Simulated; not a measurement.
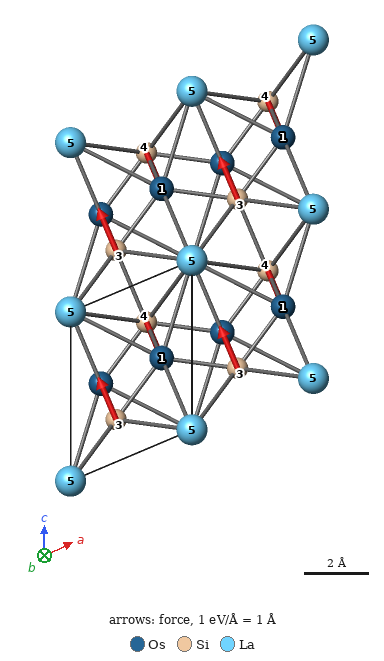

Starting geometry of a crystal of LaSi$_{2}$Os$_{2}$ (a generated structure, set up in I4/mmm) with the computed forces as red arrows. Style: ball-and-stick. Shown: the cell of the calculation, repeated 2 × 1 × 2 with one cell outlined, along the b axis.

The start is a swapped structure.

These are results of an electronic-structure code, DFT, PAW plane waves, r2SCAN, not measurements. Set-up: plane-wave cutoff 500 eV; k-point mesh 7 × 7 × 7; occupations fermi dirac; smearing width 0.034 eV; no spin polarisation; cell and atoms relaxed; at most 40 steps.

Q: Is this structure relaxed? If not, where do the atoms go?

A: It isn't relaxed: the largest force vector, on Si atoms, is 1.48 eV/Å. The atoms end up moving mostly along the starting forces (cosine between the two patterns 1.00). The largest moves relative to the cell, 0.054 Å, are those of Si atoms. Os and La stay in place. The drawn cell changes as follows: a = b 4.174 → 4.113 Å (−1.5 %), c 5.751 → 5.583 Å (−2.9 %), α 68.7° → 68.4°, β 68.7° → 68.4°; the volume changes by −6.3 %. Among the contacts that change: La–Si 3.702 → 3.521 Å, La–Os 3.232 → 3.148 Å, Os–Si 2.425 → 2.350 Å, La–Si 3.199 → 3.164 Å. The space group stays I4/mmm (No. 139). Over 5 accepted moves (6 points after the start) the energy rises by 0.288 eV per cell of the calculation. With the target pressure of 20 GPa, the enthalpy E + pV changes by −0.383 eV per cell of the calculation. Largest force component: 1.5 eV/Å at the start, 0.0014 eV/Å at the end. The pressure goes from 3.18 to 19.99 GPa. The SCF was repeated once at an unchanged geometry on a basis and grid sized afresh for the cell, which shifted the energy by 2.0 meV per cell of the calculation at most. The run took about 6 core-minutes on a shared host.
